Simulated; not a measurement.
# Barriers and T(E) in SiC/NbC, part 3 of 5

Is SiC/NbC a contact for electrons or for holes? The semiconductor is SiC zinc blende(111), undoped, with its far face capped by hydrogen, and the metal is NbC rock salt(111), with SiC wurtzite(0001) between them (whole bilayers). After relaxation the nearest pair at the metal is C–Si at 1.86 Å, along the normal. The common net has a side of 3.097 Å, which strains the semiconductor by +0.0 %, the layer between by +0.2 % and the metal by -2.7 %, against typed lattice constants near PBE's. The first steps treat the bulk crystals alone.

PBE DFT, plane waves, PAW files (the session's first sound run).

So far. Step 4 (Relaxation): The largest force component on a free atom ends at 0.018 eV/Å. The work functions of the outer faces are 3.38 and 6.87 eV.

### Step 5. The contact's transmission, atomic planes in the barrier 8, gap between the electrodes 12.03 Å

This step: PBE DFT, plane waves, PAW files; ballistic transmission by layer matching between semi-infinite leads.

System of this step: SiC/NbC. The cell holds 36 atoms: 18 C, 11 Si, 6 Nb and 1 H. Its edges and angles: a = 3.097 Å, b = 3.097 Å, c = 58.628 Å, α = 90.0°, β = 90.0°, γ = 120.0°. Regions: left electrode, 14 atoms (7 C and 7 Si); barrier, 8 atoms (4 C and 4 Si); right electrode, 13 atoms (7 C and 6 Nb). Vacuum lies along c.

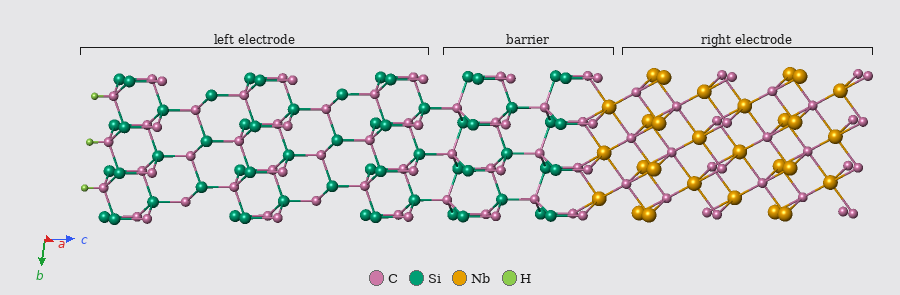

The cell of this step (carbon pink, silicon teal, niobium orange, hydrogen green). Bonds to atoms that aren't drawn are left out. 1×3×1 cells are drawn. Some periodic images of atoms are drawn too.

The semiconductor is one lead and the metal the other. The lead's open channels mark its band edges against the Fermi level.

The input, input.yaml:

```yaml
crystal:
  lattice:
    - [3.097, 0.0, 0.0]
    - [-1.5485, 2.6820806755, 0.0]
    - [0.0, 0.0, 58.6284151749]
  atoms:
    - { symbol: C, position: [0.66666667, 0.33333333, 0.1381582629] }
    - { symbol: Si, position: [0.0, 0.0, 0.1489398837] }
    - { symbol: C, position: [0.0, 0.0, 0.1812887556] }
    - { symbol: Si, position: [0.33333333, 0.66666667, 0.1920703763] }
    - { symbol: C, position: [0.33333333, 0.66666667, 0.2244192483] }
    - { symbol: Si, position: [0.66666667, 0.33333333, 0.235200869] }
    - { symbol: C, position: [0.66666667, 0.33333333, 0.267549741] }
    - { symbol: Si, position: [0.0, 0.0, 0.2783313617] }
    - { symbol: C, position: [0.0, 0.0, 0.3106802336] }
    - { symbol: Si, position: [0.33333333, 0.66666667, 0.3214618543] }
    - { symbol: C, position: [0.33333333, 0.66666667, 0.3538107263] }
    - { symbol: Si, position: [0.66666667, 0.33333333, 0.364592347] }
    - { symbol: C, position: [0.66666667, 0.33333333, 0.3969476618] }
    - { symbol: Si, position: [0.0, 0.0, 0.4077396344] }
    - { symbol: C, position: [0.0, 0.0, 0.440101307] }
    - { symbol: Si, position: [0.33333333, 0.66666667, 0.4509791794] }
    - { symbol: C, position: [0.33333333, 0.66666667, 0.4834308602] }
    - { symbol: Si, position: [0.0, 0.0, 0.4942993826] }
    - { symbol: C, position: [0.0, 0.0, 0.5267485232] }
    - { symbol: Si, position: [0.33333333, 0.66666667, 0.5376640205] }
    - { symbol: C, position: [0.33333333, 0.66666667, 0.5701582913] }
    - { symbol: Si, position: [0.0, 0.0, 0.581124178] }
    - { symbol: C, position: [0.0, 0.0, 0.6129262595] }
    - { symbol: Nb, position: [0.33333333, 0.66666667, 0.6339717099] }
    - { symbol: C, position: [0.66666667, 0.33333333, 0.6559868481] }
    - { symbol: Nb, position: [0.0, 0.0, 0.6784485603] }
    - { symbol: C, position: [0.33333333, 0.66666667, 0.7009102725] }
    - { symbol: Nb, position: [0.66666667, 0.33333333, 0.7233719848] }
    - { symbol: C, position: [0.0, 0.0, 0.745833697] }
    - { symbol: Nb, position: [0.33333333, 0.66666667, 0.7682954092] }
    - { symbol: C, position: [0.66666667, 0.33333333, 0.7907571214] }
    - { symbol: Nb, position: [0.0, 0.0, 0.8132188336] }
    - { symbol: C, position: [0.33333333, 0.66666667, 0.8356805459] }
    - { symbol: Nb, position: [0.66666667, 0.33333333, 0.8581422581] }
    - { symbol: C, position: [0.0, 0.0, 0.8806039703] }
    - { symbol: H, position: [0.66666667, 0.33333333, 0.1193960297] }
kpoints:
  mp_grid: { grid: [12, 12, 1] }
scf:
  occupations: { method: fermi_dirac, width: 0.1 }
  max_iter: 150
hamiltonian:
  xc: pbe
efield:
  axis: 3
  dipole_correction: true
output:
  transmission:
    kmesh: [18, 18]
    e_range: [-2.5, 2.5]
    de: 0.05
    leads: [[5, 7], [28, 30]]
  dos: { projected: true, e_range: [-6, 5], de: 0.05 }
  write_potential: true
  write_density: true
  volumetric_format: npy
  elf: true
```

The run is started by

```sh
> dft run input.yaml --threads 4 --pin off --max-ram 16384MiB --backend cpu --events-out ev --progress --plain --runs-dir out
```

Numbers of over 12 decimals in the logs are rounded to 6 here.

The program printed:

```text
[...]
Crystal: 36 atoms, lattice volume = 486.991 Å³
Basis set: ecut = 420 eV, 9483 PW (Γ)
Bands: 134, of which v1, the nominal top of the filled ones, is band 98 counted from 1 (97 counted from 0)
Symmetry: 6 space group operations
[...]
k-points: 19 of 144 (time reversal used)
[...]
SCF iter   1: F=—  HF=-38846.690518 eV  |F-HF|=—  |Δ(HF+E_count)|=         —  Δρ=7.90e-3  dr2=7.58e0  ethr=1.77e-3  p=-0.182 e·Å  D=-6.77e-2 V/Å  ΔV_dip=3.97 eV  dr2_dipole=1.53e-2  V_vac-E_F(+/−)=6.30/2.30 eV  ⟨swp⟩=8.5  Hψ=13544  notcnv=0  defer=121
[...]
SCF iter  19: F=-38846.510671 eV  HF=-38846.510671 eV  |F-HF|=3.91e-8  |Δ(HF+E_count)|=   2.09e-8  Δρ=2.73e-6  dr2=5.70e-8  ethr=5.13e-11  p=-0.135 e·Å  D=-5.00e-2 V/Å  ΔV_dip=2.93 eV  dr2_dipole=5.36e-9  V_vac-E_F(+/−)=6.53/3.60 eV  ⟨swp⟩=20.1  Hψ=10385  notcnv=0
WARN: efield: at this solve's end the planar-averaged density reaches 4.17e-5 e/Å³ inside the ramp window [0.9329, 0.0671] (bound 1e-5 e/Å³); the window's nearer edge stands 3.07 Å from this solve's nearest atom along the axis. Its work functions, free energy, forces, stress, dipole, levels and responses can be off, and this figure does not tell by how much. A short vacuum, a low `basis.ecutwfc` or `basis.ecutrho_ratio` and negative occupations (`scf.occupations.method`) can put density there. See the manual's quickstart, § The vacuum guard
SCF 1 converged in 19 iterations: F = -38846.510671 eV  dr2 = 5.70e-8
[...]
transmission: 174 of 1739 steps passed
transmission: 348 of 1739 steps passed
[...]
transmission: 1739 of 1739 steps passed
WARN: The output density's exchange-correlation potential varies sharply where the density is thin. Do not read a vacuum level from v_tot or v_xc, or from such a field of the output density. On a cell that repeats whose density bears no net charge and no dipole along the vacuum's axis use v_es (v_loc + v_h of the components); under efield.dipole_correction with no amplitude use v_es + v_field, which holds any externa [...]
SCF converged after 19 iterations
Free energy (F): -38846.510671 eV
[...]
Internal energy: -38846.311001 eV  (E = F + TS)
E sigma→0 (E₀):  -38846.410836 eV
Entropy (-TS):   -0.199670 eV (-5.546 meV/atom)
Fermi energy:    8.720087 eV
Dipole field:    D = -0.049954 V/Å  (p = -0.134440 e·Å, saw-weighted, corrected)
Work function:   Φ+ = 6.5255 eV   Φ− = 3.5969 eV
[...]
Vacuum region:   at the solve's end the planar-averaged density reaches 4.17e-5 e/Å³ inside the ramp window [0.9329, 0.0671] (bound 1e-5 e/Å³)
[...]
--- Band table (eV; the first three rows and the last of 19) ---
  k-point 0: bands = [... 94 lower, 8.4624, 8.4624, 8.4881, 8.4881, 8.8289, 9.1497, 9.1497, 9.2602, ... 32 higher]
  k-point 1: bands = [... 94 lower, 8.1589, 8.2636, 8.5384, 8.7170, 9.0541, 9.2675, 9.2921, 9.5363, ... 32 higher]
  k-point 2: bands = [... 94 lower, 7.9690, 8.0659, 8.1875, 8.5162, 8.7459, 9.1971, 9.3258, 9.6414, ... 32 higher]
  k-point 18: bands = [... 94 lower, 7.9390, 7.9437, 9.7977, 9.8197, 9.8279, 10.2300, 10.2991, 10.5016, ... 32 higher]
--- Transmission ---
  basis      : 73 plane waves across, 47 finite elements along
  points     : 37, standing for a mesh of 18 x 18
  energies   : 101 from -2.500000 to 2.500000 eV about the Fermi level, 0.050000 eV apart; the leads are filled to 0.000000 eV, and channels, transmission and decay are at 0.000000 eV
  crystal 0  : C1Si1, at the sites [5, 7], period 2.5287 Å, over 21.49 Å; its Hamiltonian steps by up to 4.8 meV
    offset         : up to 0.0000 Å between an atom of the period and one for which it stands
    channels       : 0.000000e0 a spin
    conductance    : none, the energies end too early or step too widely for 300 K: set another output.transmission.e_range or a lower de, or, where they end at an eighth of basis.ecutwfc, a higher one
    slowest decay  : 0.1713 /Å at (0.0000, 0.0000)
  crystal 1  : C1Nb1, at the sites [28, 30], period 2.6338 Å, over 14.49 Å; its Hamiltonian steps by up to 54.6 meV: too much for a lead, lay more layers or, if its atoms are ordered, name the step of that order
[...]
channels       : 1.092593e0 a spin
[...]
slowest decay  : 0.1244 /Å at (0.3333, 0.2778)
  junction   : crystal 0 to crystal 1, 19.48 to 42.54 Å
    transmission   : 0.000000e0 a spin
[...]
```

Wall time 2.4 min (4 threads of Arm Neoverse V2, shared host); peak memory 2.4 GiB.

This step gave:

| Property | Result |
| --- | --- |
| free energy | -38846.5107 eV |
| Fermi energy | 8.720 eV |
| level to which the leads are filled | 0 eV from the Fermi level |
| transmission at the Fermi level (a spin, zone mean) | 0 |
| channels of the lower lead | 0 |
| channels of the upper lead | 1.093 |
| potential step in the lower lead | 4.8 meV |
| potential step in the upper lead | 54.6 meV |

One spin. Transmission, zone mean against energy, zero at the Fermi level:

| energy (eV) | transmission, zone mean |
| --- | --- |
| -2.500 | 0.228 |
| -2.100 | 0.150 |
| -2.000 | 0.106 |
| -1.750 | 0.150 |
| -1.500 | 0.129 |
| -1.400 | 0.145 |
| -1.200 | 0.147 |
| -1.000 | 0.0731 |
| -0.500 | 0 |
| 0.000 | 0 |
| 0.500 | 0 |
| 1.000 | 2.4e-4 |
| 1.500 | 0.00153 |
| 2.000 | 9.6e-4 |
| 2.500 | 0.00256 |

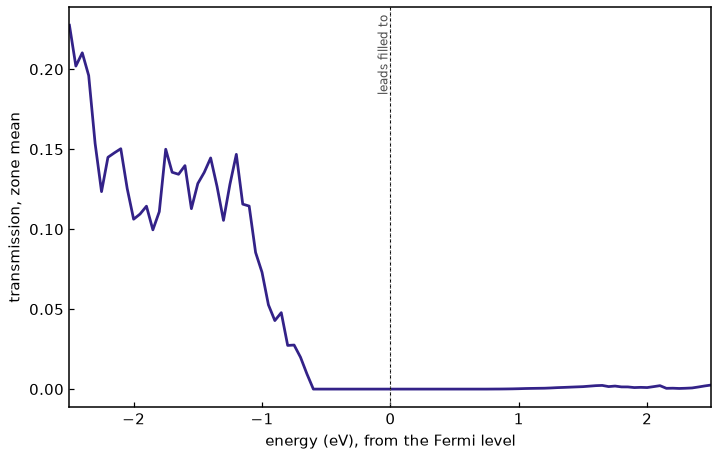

Transmission, zone mean, plotted against energy.

One spin. The open channels, zone mean by energy, zero at the Fermi level:

| energy (eV) | lower lead | upper lead |
| --- | --- | --- |
| -2.500 | 1.67 | 0.704 |
| -2.000 | 1.41 | 0.352 |
| -1.500 | 0.861 | 0.441 |
| -1.000 | 0.380 | 0.75 |
| -0.500 | 0 | 0.966 |
| 0.000 | 0 | 1.09 |
| 0.500 | 0 | 1.40 |
| 1.000 | 0.0648 | 1.73 |
| 1.500 | 0.139 | 1.49 |
| 2.000 | 0.306 | 2.16 |
| 2.500 | 0.472 | 1.5 |

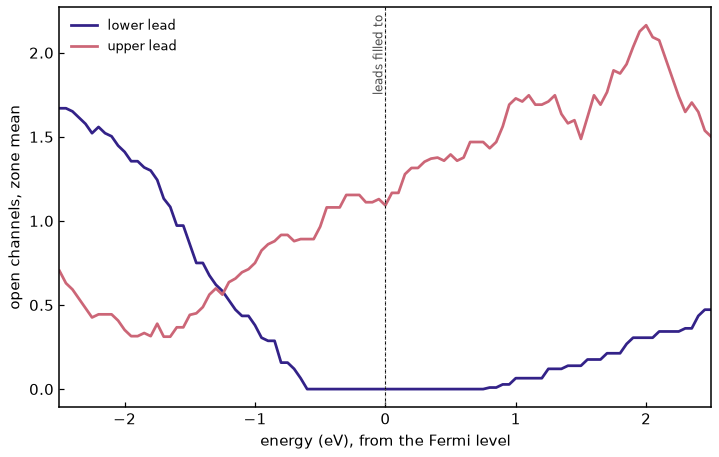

Open channels, zone mean, plotted against energy.

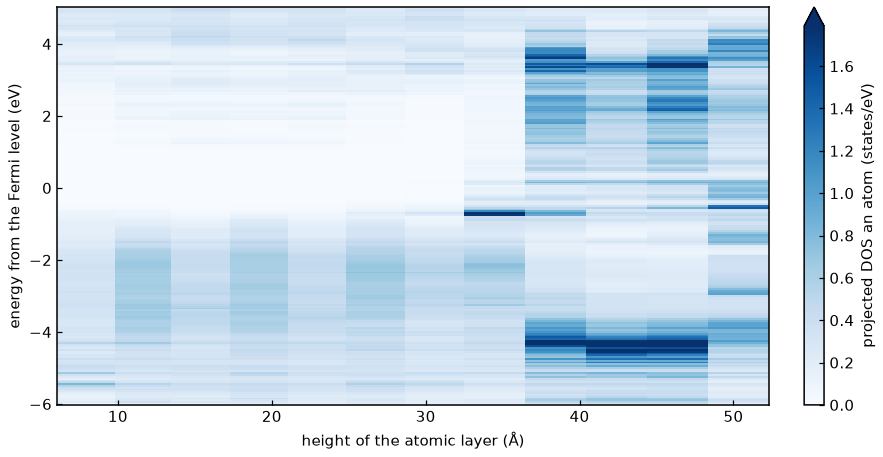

Projected DOS an atom over height of the atomic layer and energy from the Fermi level. Layers: H C Si C Si C Si C Si C Si C Si C Si C Si C Si C Si C Si C Nb C Nb C Nb C Nb C Nb C Nb C; projections on atoms miss part of the total, and the computed bands can run out at the top of the range; a column is the mean of 3 neighbouring layers, the last of those left over.

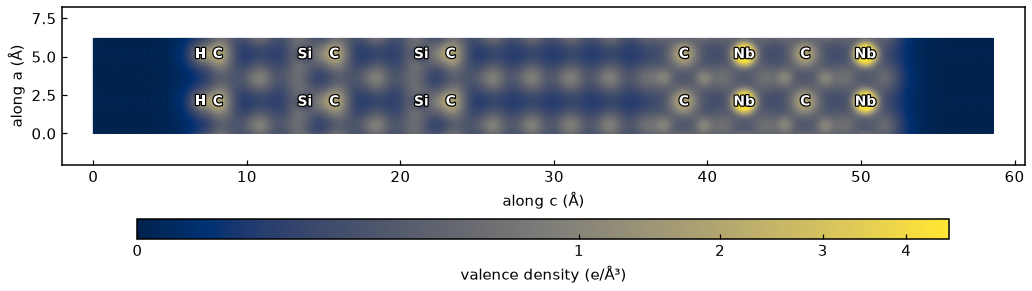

Valence density in the ca plane at fractional y = 0.333, with atoms of C and Si and Nb and H within 0.2 Å of it. It is the smooth field of the valence electrons, not physical close to the nuclei. The colour scale is stretched toward low values.

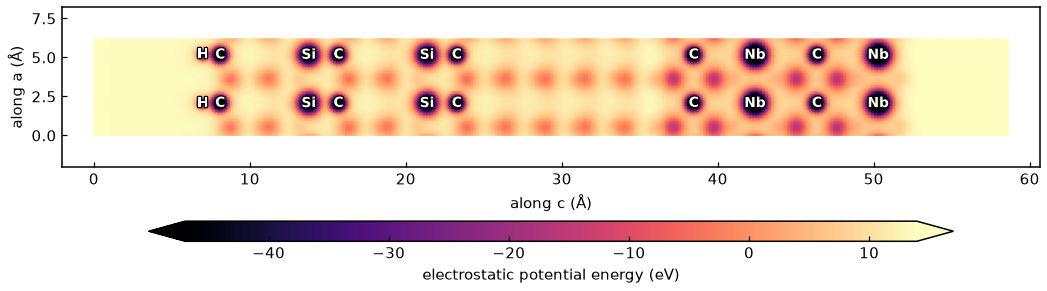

Electrostatic potential energy in the ca plane at fractional y = 0.333, with atoms of C and Si and Nb and H within 0.2 Å of it. With pseudopotentials it is smooth inside the atoms' cores, unlike the true potential.

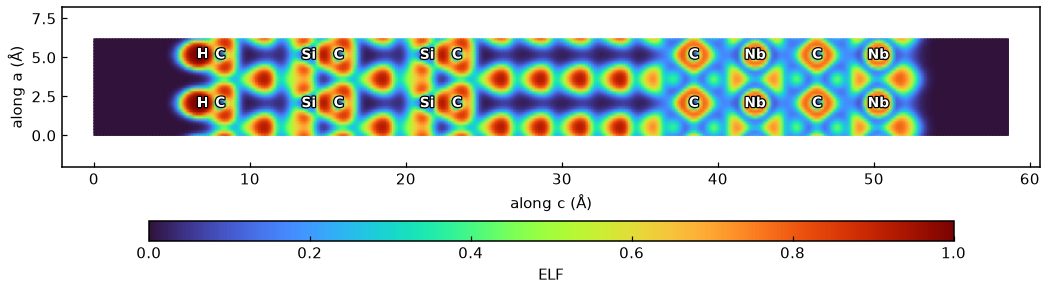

ELF in the ca plane at fractional y = 0.333, with atoms of C and Si and Nb and H within 0.2 Å of it. It is the smooth field of the valence electrons, not physical close to the nuclei.

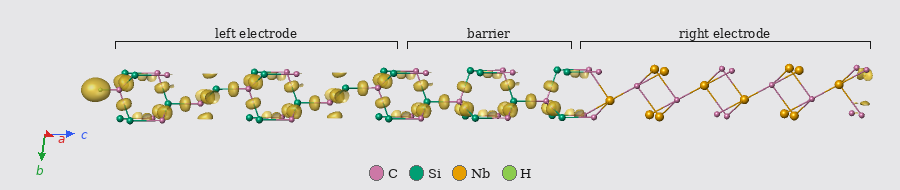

Surface of ELF = 0.85. Bonds to atoms that aren't drawn are left out. H lies hidden behind other atoms in this view.

The semiconductor's channels close between -0.65 and +0.80 eV. In the worse lead the potential repeats within 55 meV, which the program flags as too much for a lead, so the metal lead, which has this step, is on the short side. At one or more of this run's solves the program warned of density in the dipole ramp over its bound, where dipole, forces and levels can be off.

[end of part 3 of 5]

[Logs are printed without paths, hosts, clocks, repeated set-up lines and the standing remarks that a program may print on its own settings, such as how far it seeks lower states.]

[Hosts, paths, dates, database ids (printed as entryN), source tags and the programs' standing remarks are cut or masked in the printed files.]
